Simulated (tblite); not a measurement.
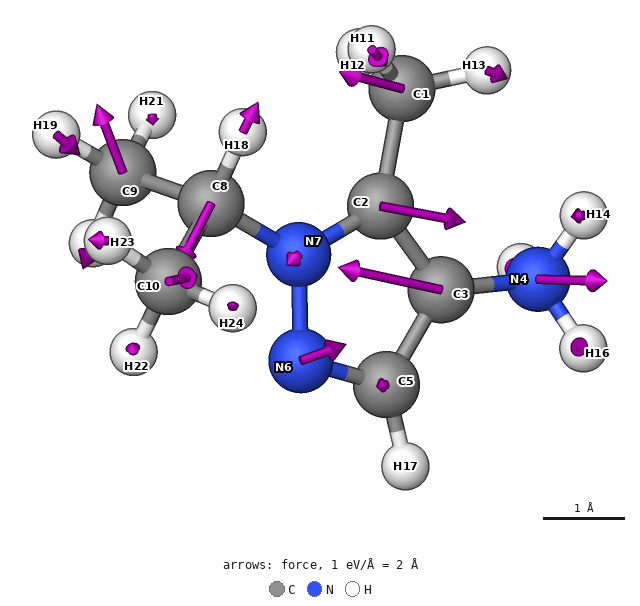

Starting geometry of C₇H₁₄N₃ (charge +1) with the computed forces as purple arrows. A ball-and-stick model, seen from a free direction.

Method: tblite 0.8.0, GFN2-xTB geometry optimisation, gas phase. 

> What follows when this structure is relaxed?

It isn't relaxed: the largest force vector, on a C atom, is 0.73 eV/Å. The final displacements have little in common with the starting forces (cosine between the two patterns 0.02). An H atom moves most after the best rigid fit: 0.77 Å. Largest moves by element: H 0.77 Å, N 0.25 Å, C 0.22 Å. Near-neighbour distances that change, for instance: C–N 1.456 → 1.466 Å, C–C 1.402 → 1.392 Å, C–C 1.533 → 1.524 Å, C–H 1.093 → 1.085 Å. Among other motions, torsion angles change about C–C by about 35°. The energy falls by 0.79 kcal/mol in 121 geometry steps.

Run time: the GFN2-xTB geometry optimisation behind this (24 atoms in its input) took 0.81 s of wall time on one thread of Arm Neoverse V2, with a peak memory of 0.18 GiB. The host was shared with other jobs.
